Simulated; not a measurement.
Nudged elastic band of SnH4SeO2

The run: nudged elastic band of SnH4SeO2. Method and program: RKS PBE0-D4/def2-SVP.

One setting was made poor on purpose. It belongs to a series of runs on one base structure; here: band between the two ends. Figures and captions count atoms from 1; the log counts them from 0 in places.

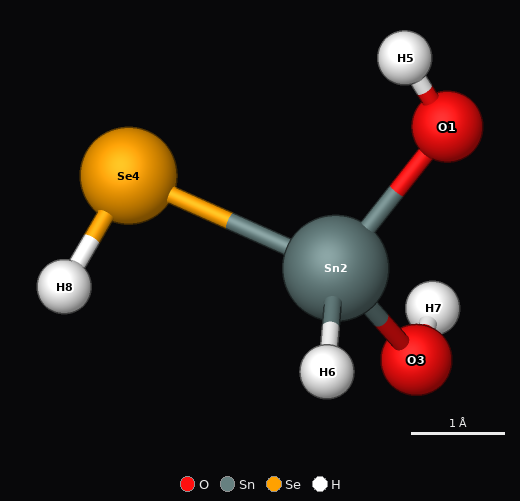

Fig. 1: The input geometry (ball-and-stick view, seen at a tilt; atoms are numbered from 1 in the order of the input). Sticks mark near contacts.

## Results in brief

| quantity | value |
| --- | --- |
| outcome | converged |
| highest image above the start | 1.837 eV |
| highest image above the end | 2.691 eV |
| hardware | 2 threads of AMD EPYC (Zen 4), 16 GiB of memory available, shared host |
| wall time | 3.9 min (CPU time 7.5 min) |
| peak memory | 0.29 GiB |

## Remarks

A deliberately poor setting: spring. Whether the highest image is a saddle point, and of what order, was not checked.

## Input
```yaml
crystal:
  periodic: [false, false, false]
  atoms:
    - { symbol: O, position_ang: [-0.355753, 1.509584, -1.215423] }
    - { symbol: Sn, position_ang: [0.055462, 0.281891, 0.28201] }
    - { symbol: O, position_ang: [2.01693, 0.096935, 0.229383] }
    - { symbol: Se, position_ang: [-1.179744, -1.877955, -0.221949] }
    - { symbol: H, position_ang: [-1.257873, 1.399273, -1.538464] }
    - { symbol: H, position_ang: [-0.278335, 0.919505, 1.829203] }
    - { symbol: H, position_ang: [2.3347, -0.191322, -0.634623] }
    - { symbol: H, position_ang: [-1.243188, -2.195012, 1.214163] }
basis:
  gaussian: { orbitals: def2-SVP }
hamiltonian:
  xc: pbe0
  dispersion: d4
neb:
  order_check: false
  images: 7
  f_tol: 0.03
  max_iterations: 60
  spring: 50.0
  final_atoms:
    - { symbol: O, position_ang: [-0.92645209, 1.66043242, -1.31200223] }
    - { symbol: Sn, position_ang: [-1.03774195, 0.81407705, 0.49357759] }
    - { symbol: O, position_ang: [1.41488751, 0.44576248, 0.56684673] }
    - { symbol: Se, position_ang: [-0.78454413, -1.70382529, -0.39423645] }
    - { symbol: H, position_ang: [-0.69568282, 1.07779903, -2.0444993] }
    - { symbol: H, position_ang: [1.81688895, 0.37319281, 1.44213897] }
    - { symbol: H, position_ang: [1.32288039, -0.47318563, 0.24032108] }
    - { symbol: H, position_ang: [-1.01803686, -2.25135386, 0.95215362] }
  initial_path:
    images:
      - { positions_ang: [[-0.355753, 1.509584, -1.215423], [0.055462, 0.281891, 0.28201], [2.01693, 0.096935, 0.229383], [-1.179744, -1.877955, -0.221949], [-1.257873, 1.399273, -1.538464], [-0.278335, 0.919505, 1.829203], [2.3347, -0.191322, -0.634623], [-1.243188, -2.195012, 1.214163]] }
      - { positions_ang: [[-0.36586146, 1.51972625, -1.24582027], [-0.0225979, 0.31858248, 0.27055063], [1.92234363, 0.11841668, 0.328939], [-1.19648748, -1.86387192, -0.2222189], [-1.2964539, 1.44541474, -1.54485012], [-0.06153173, 0.85650763, 1.66017228], [2.26213502, -0.22705163, -0.50367418], [-1.14934719, -2.22482522, 1.20120157]] }
      - { positions_ang: [[-0.37596993, 1.52986851, -1.27621755], [-0.1006578, 0.35527395, 0.25909126], [1.82775726, 0.13989835, 0.42849499], [-1.21323095, -1.84978885, -0.22248881], [-1.33503479, 1.49155649, -1.55123623], [0.15527154, 0.79351026, 1.49114156], [2.18957005, -0.26278126, -0.37272537], [-1.05550637, -2.25463844, 1.18824015]] }
      - { positions_ang: [[-0.38607839, 1.54001076, -1.30661482], [-0.1787177, 0.39196543, 0.24763189], [1.73317089, 0.16138003, 0.52805099], [-1.22997443, -1.83570577, -0.22275871], [-1.37361569, 1.53769823, -1.55762235], [0.37207481, 0.73051288, 1.32211084], [2.11700507, -0.29851089, -0.24177655], [-0.96166556, -2.28445167, 1.17527872]] }
      - { positions_ang: [[-0.39618686, 1.55015301, -1.33701209], [-0.2567776, 0.4286569, 0.23617252], [1.63858452, 0.18286171, 0.62760699], [-1.2467179, -1.8216227, -0.22302862], [-1.41219659, 1.58383998, -1.56400847], [0.58887807, 0.66751551, 1.15308012], [2.04444009, -0.33424053, -0.11082773], [-0.86782474, -2.31426489, 1.16231729]] }
      - { positions_ang: [[-0.52875317, 1.57772286, -1.33075963], [-0.45201869, 0.52501194, 0.30052379], [1.58266027, 0.2485869, 0.61241692], [-1.13117446, -1.79217335, -0.26583057], [-1.23306814, 1.45732974, -1.68413118], [0.89588079, 0.59393484, 1.22534483], [1.86405017, -0.3689768, -0.02304053], [-0.90537777, -2.29853713, 1.10977637]] }
      - { positions_ang: [[-0.66131948, 1.60529272, -1.32450716], [-0.64725977, 0.62136698, 0.36487506], [1.52673601, 0.31431209, 0.59722686], [-1.01563101, -1.762724, -0.30863253], [-1.0539397, 1.3308195, -1.80425389], [1.20288351, 0.52035416, 1.29760954], [1.68366024, -0.40371308, 0.06474667], [-0.9429308, -2.28280938, 1.05723545]] }
      - { positions_ang: [[-0.79388579, 1.63286257, -1.3182547], [-0.84250086, 0.71772201, 0.42922632], [1.47081176, 0.38003728, 0.58203679], [-0.90008757, -1.73327465, -0.35143449], [-0.87481126, 1.20430927, -1.92437659], [1.50988623, 0.44677349, 1.36987426], [1.50327032, -0.43844935, 0.15253387], [-0.98048383, -2.26708162, 1.00469453]] }
      - { positions_ang: [[-0.92645209, 1.66043242, -1.31200223], [-1.03774195, 0.81407705, 0.49357759], [1.41488751, 0.44576248, 0.56684673], [-0.78454413, -1.70382529, -0.39423645], [-0.69568282, 1.07779903, -2.0444993], [1.81688895, 0.37319281, 1.44213897], [1.32288039, -0.47318563, 0.24032108], [-1.01803686, -2.25135386, 0.95215362]] }
```

Launched with:
```bash
dft run input.yaml --threads 2 --pin off --max-ram 3072MiB --backend cpu --events-out ev --progress --plain --runs-dir out
```

## What the program printed
```
Engine: dft, x86_64-unknown-linux-gnu
Functional definition: PBE0
  parameter a = 0.25
  parameter kappa = 0.804
  parameter beta = 0.06672455060314922
  exchange = (1 - a)*pbe_x(kappa = kappa, mu = beta*pi^2/3) + a*exact_x
  correlation = pbe_c(beta = beta)
1195 factors; integrals over basis functions are off by at most 3.6e-4 eV
mean field evaluation 1: about -75309.4038 eV, gradient 6.9e1 eV
mean field evaluation 2: about -75273.5585 eV, gradient 1.5e2 eV
mean field evaluation 4: about -75318.0617 eV, gradient 6.6e0 eV
mean field evaluation 8: about -75318.1876 eV, gradient 1.9e-1 eV
mean field evaluation 16: about -75318.1877 eV, gradient 5.6e-5 eV
mean field -75318.18774616 eV, -2767.8923471700 hartree, gradient 5.6e-5 eV, S^2 0.000000; 0 other end points of the search recorded, 0 dependent functions left out
the calculation of the forces begins
reference -75318.18777456 eV, -2767.8923482139 hartree; 38, 38 occupied and 68, 68 virtual orbitals, 1195 factors
1197 factors; integrals over basis functions are off by at most 1.1e-3 eV
mean field evaluation 32: about -75319.0235 eV, gradient 1.0e-5 eV
mean field -75319.02354944 eV, -2767.9230623740 hartree, gradient 1.0e-5 eV, S^2 0.000000; 0 other end points of the search recorded, 0 dependent functions left out
[... from here on the field's lines of each further geometry are left out, up to the last ...]
NEB iter   1: max|band force component| = 3.333e1 eV/Å  barrier→ = 6.4973 eV  barrier← = 7.3510 eV  Δτ_max = 0.2000 Å  (249 SCF iters)
NEB iter   2: max|band force component| = 5.617e0 eV/Å  barrier→ = 3.0622 eV  barrier← = 3.9160 eV  Δτ_max = 0.2000 Å  (245 SCF iters)
NEB iter   3: max|band force component| = 2.880e0 eV/Å  barrier→ = 2.0643 eV  barrier← = 2.9181 eV  Δτ_max = 0.2000 Å  (230 SCF iters)
NEB iter   4: max|band force component| = 2.080e0 eV/Å  barrier→ = 2.0116 eV  barrier← = 2.8654 eV  Δτ_max = 0.1934 Å  (213 SCF iters)
NEB iter   5: max|band force component| = 9.955e-1 eV/Å  barrier→ = 1.8715 eV  barrier← = 2.7252 eV  Δτ_max = 0.0724 Å  (220 SCF iters)
NEB iter   6: max|band force component| = 6.400e-1 eV/Å  barrier→ = 1.8373 eV  barrier← = 2.6910 eV  Δτ_max = 0.1357 Å  (218 SCF iters)
NEB iter   7: max|band force component| = 2.778e-1 eV/Å  barrier→ = 1.8483 eV  barrier← = 2.7020 eV  CI = image 4  Δτ_max = 0.1915 Å  (220 SCF iters)
NEB iter   8: max|band force component| = 1.931e-1 eV/Å  barrier→ = 1.8410 eV  barrier← = 2.6948 eV  CI = image 4  Δτ_max = 0.1241 Å  (218 SCF iters)
NEB iter   9: max|band force component| = 8.723e-2 eV/Å  barrier→ = 1.8396 eV  barrier← = 2.6933 eV  CI = image 4  Δτ_max = 0.0399 Å  (221 SCF iters)
NEB iter  10: max|band force component| = 1.109e-1 eV/Å  barrier→ = 1.8384 eV  barrier← = 2.6922 eV  CI = image 4  Δτ_max = 0.0199 Å  (221 SCF iters)
NEB iter  11: max|band force component| = 5.688e-2 eV/Å  barrier→ = 1.8378 eV  barrier← = 2.6916 eV  CI = image 4  Δτ_max = 0.0200 Å  (226 SCF iters)
NEB iter  12: max|band force component| = 3.532e-2 eV/Å  barrier→ = 1.8374 eV  barrier← = 2.6912 eV  CI = image 4  Δτ_max = 0.0400 Å  (225 SCF iters)
NEB iter  13: max|band force component| = 3.963e-2 eV/Å  barrier→ = 1.8372 eV  barrier← = 2.6910 eV  CI = image 4  Δτ_max = 0.0199 Å  (197 SCF iters)
NEB iter  14: max|band force component| = 3.766e-2 eV/Å  barrier→ = 1.8371 eV  barrier← = 2.6908 eV  CI = image 4  Δτ_max = 0.0199 Å  (194 SCF iters)
the calculation of the forces begins
reference -75318.98202479 eV, -2767.9215363713 hartree; 38, 38 occupied and 68, 68 virtual orbitals, 1197 factors
1195 factors; integrals over basis functions are off by at most 8.7e-4 eV
mean field -75316.35387614 eV, -2767.8249536899 hartree, gradient 1.8e-5 eV, S^2 0.000000; 1 other end points of the search recorded, 0 dependent functions left out
the calculation of the forces begins
reference -75316.35390335 eV, -2767.8249546899 hartree; 38, 38 occupied and 68, 68 virtual orbitals, 1195 factors
NEB iter  15: max|band force component| = 2.395e-2 eV/Å  barrier→ = 1.8370 eV  barrier← = 2.6907 eV  CI = image 4  Δτ_max = 0.0000 Å  (394 SCF iters)
```

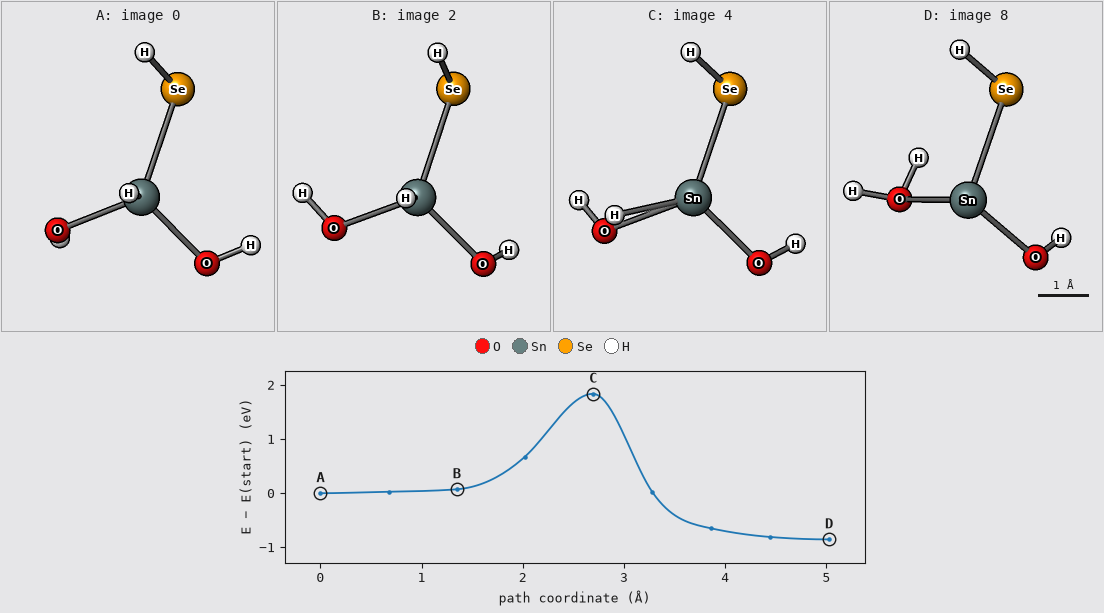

Fig. 2: Images of the last band (counted from 0; ball-and-stick, seen on its broad side) above the energy along the path; the line is a cubic interpolation that uses the forces. The highest image is number 4, 1.837 eV above the start and 2.691 eV above the end (the climbing image); the end lies 0.854 eV below the start. The path is 5.02 Å long. The band converged in 15 iterations.

```
Total energy: -75316.50598720 eV, -2767.8305436683 hartree
Atom 0 at    -0.790608     1.688548    -1.143876 Å, force     0.002835     0.000853     0.001125 eV/Å
Atom 1 at    -0.295223     0.447525     0.317241 Å, force    -0.000951    -0.002893     0.000328 eV/Å
Atom 2 at     1.830189     0.381099     0.219741 Å, force     0.002371    -0.004097    -0.001150 eV/Å
Atom 3 at    -1.291310    -1.811482    -0.368322 Å, force     0.003875    -0.000716     0.001051 eV/Å
Atom 4 at    -1.377025     1.293096    -1.800100 Å, force    -0.002002    -0.001250     0.000775 eV/Å
Atom 5 at     0.967109     0.706782     1.521530 Å, force     0.000883     0.000184    -0.001052 eV/Å
Atom 6 at     2.266241    -0.483959     0.172657 Å, force    -0.003014     0.006024     0.000315 eV/Å
Atom 7 at    -1.217175    -2.278710     1.025429 Å, force    -0.003997     0.001895    -0.001393 eV/Å
Dipole moment:    -0.174985    -0.411134     0.287126 e Å
this run last wrote the band of iteration 15 to [file]
```

## The last band as extended XYZ (Å, eV, eV/Å)
```
8
Properties=species:S:1:pos:R:3:forces:R:3 image=0 energy=-75318.34296
O    -0.3558    1.5096   -1.2154   -0.0029   0.0073  -0.0109
Sn    0.0555    0.2819    0.2820   -0.0062  -0.0052   0.0177
O     2.0169    0.0969    0.2294    0.0075  -0.0012  -0.0025
Se   -1.1797   -1.8780   -0.2219    0.0006  -0.0004   0.0006
H    -1.2579    1.3993   -1.5385   -0.0007   0.0009  -0.0019
H    -0.2783    0.9195    1.8292    0.0008  -0.0020  -0.0021
H     2.3347   -0.1913   -0.6346    0.0022   0.0004  -0.0001
H    -1.2432   -2.1950    1.2142   -0.0012   0.0003  -0.0009
8
Properties=species:S:1:pos:R:3:forces:R:3 image=1 energy=-75318.31547
O    -0.6212    1.6999   -1.0084    0.0050  -0.0111  -0.0011
Sn    0.0442    0.3596    0.2846    0.0131   0.0009   0.0097
O     2.0049    0.2258    0.0585   -0.0178  -0.0127   0.0224
Se   -1.0484   -1.8715   -0.2561    0.0064  -0.0011   0.0038
H    -1.1357    1.3015   -1.7198    0.0066   0.0060  -0.0019
H    -0.2202    0.9408    1.8625   -0.0133   0.0069   0.0004
H     2.2562   -0.5498   -0.4566   -0.0008   0.0091  -0.0356
H    -1.1876   -2.1635    1.1796    0.0007   0.0021   0.0023
8
Properties=species:S:1:pos:R:3:forces:R:3 image=2 energy=-75318.27056
O    -0.7327    1.7174   -0.9691    0.0121   0.0077   0.0419
Sn    0.0475    0.3509    0.2191    0.0318  -0.0145  -0.0014
O     1.9579    0.2612   -0.2916    0.0173  -0.0246  -0.0841
Se   -1.1208   -1.8508   -0.2928    0.0553  -0.0192   0.0185
H    -1.1850    1.3189   -1.7227    0.0405   0.0209   0.0211
H    -0.0046    0.8804    1.8402   -0.1652   0.0088   0.0261
H     2.3652   -0.5537    0.0256    0.0287  -0.0127  -0.0579
H    -1.2353   -2.1814    1.1356   -0.0204   0.0336   0.0357
8
Properties=species:S:1:pos:R:3:forces:R:3 image=3 energy=-75317.66860
O    -0.7719    1.6847   -1.0826    0.0386   0.0181   0.2119
Sn   -0.0508    0.3879    0.2268    0.7008  -0.1584  -0.2313
O     1.9166    0.3344   -0.0649    0.2254  -0.1684  -0.8245
Se   -1.2694   -1.7810   -0.3416    0.0239   0.1054   0.0927
H    -1.3293    1.2718   -1.7566    0.0881  -0.0134   0.1845
H     0.5115    0.8416    1.7595   -1.1764   0.3322   0.6245
H     2.2960   -0.5194    0.1631    0.0866  -0.1278  -0.1132
H    -1.2105   -2.2770    1.0406    0.0131   0.0124   0.0554
8
Properties=species:S:1:pos:R:3:forces:R:3 image=4 energy=-75316.50596
O    -0.7906    1.6885   -1.1439    0.0028   0.0009   0.0011
Sn   -0.2952    0.4475    0.3172   -0.0010  -0.0029   0.0003
O     1.8302    0.3811    0.2197    0.0024  -0.0041  -0.0011
Se   -1.2913   -1.8115   -0.3683    0.0039  -0.0007   0.0011
H    -1.3770    1.2931   -1.8001   -0.0020  -0.0013   0.0008
H     0.9671    0.7068    1.5215    0.0009   0.0002  -0.0011
H     2.2662   -0.4840    0.1727   -0.0030   0.0060   0.0003
H    -1.2172   -2.2787    1.0254   -0.0040   0.0019  -0.0014
8
Properties=species:S:1:pos:R:3:forces:R:3 image=5 energy=-75318.31251
O    -0.7801    1.6760   -1.2050   -0.0586  -0.0353  -0.2183
Sn   -0.5656    0.5080    0.3850   -1.4684   0.3279   0.4205
O     1.7811    0.4452    0.4225   -0.2479   0.3465   0.9468
Se   -1.2705   -1.8521   -0.4206    0.0723  -0.2165  -0.1856
H    -1.3426    1.2854   -1.8800   -0.0055  -0.0035  -0.2623
H     1.3124    0.5804    1.3280    2.0884  -0.7385  -1.1690
H     2.2008   -0.4312    0.3194   -0.3426   0.2838   0.5563
H    -1.2431   -2.2688    0.9951   -0.0378   0.0355  -0.0884
8
Properties=species:S:1:pos:R:3:forces:R:3 image=6 energy=-75318.99176
O    -0.8574    1.6537   -1.2518   -0.0838  -0.0106  -0.0212
Sn   -0.8173    0.6269    0.4617   -0.1836   0.0913   0.0806
O     1.6813    0.4550    0.4980   -0.0705  -0.0038   0.0273
Se   -1.1307   -1.8185   -0.4619    0.0949   0.0331  -0.0128
H    -1.2007    1.1838   -2.0190    0.0762  -0.0643  -0.0688
H     1.6702    0.5506    1.4586    0.3132  -0.0307   0.0746
H     2.0445   -0.4274    0.3319   -0.1170  -0.0044  -0.0434
H    -1.2977   -2.2813    0.9269   -0.0293  -0.0106  -0.0362
8
Properties=species:S:1:pos:R:3:forces:R:3 image=7 energy=-75319.15128
O    -0.9139    1.6488   -1.2821   -0.0236   0.0028  -0.0011
Sn   -0.9376    0.7364    0.4972   -0.0299   0.0315   0.0174
O     1.5505    0.4643    0.5655   -0.0328  -0.0017   0.0096
Se   -0.8858   -1.7467   -0.4390    0.0649   0.0235   0.0129
H    -0.9802    1.0756   -2.0541    0.0511  -0.0275   0.0037
H     1.8481    0.5062    1.4831    0.0650  -0.0179  -0.0054
H     1.6766   -0.4597    0.2948   -0.1079  -0.0115  -0.0278
H    -1.2656   -2.2820    0.8789    0.0132   0.0009  -0.0092
8
Properties=species:S:1:pos:R:3:forces:R:3 image=8 energy=-75319.19669
O    -0.9265    1.6604   -1.3120    0.0028  -0.0020  -0.0036
Sn   -1.0377    0.8141    0.4936   -0.0016  -0.0034  -0.0037
O     1.4149    0.4458    0.5668    0.0018  -0.0054   0.0058
Se   -0.7845   -1.7038   -0.3942   -0.0013  -0.0001   0.0042
H    -0.6957    1.0778   -2.0445   -0.0019   0.0041   0.0047
H     1.8169    0.3732    1.4421   -0.0001   0.0027  -0.0027
H     1.3229   -0.4732    0.2403   -0.0002   0.0033  -0.0032
H    -1.0180   -2.2514    0.9522    0.0005   0.0009  -0.0014
```
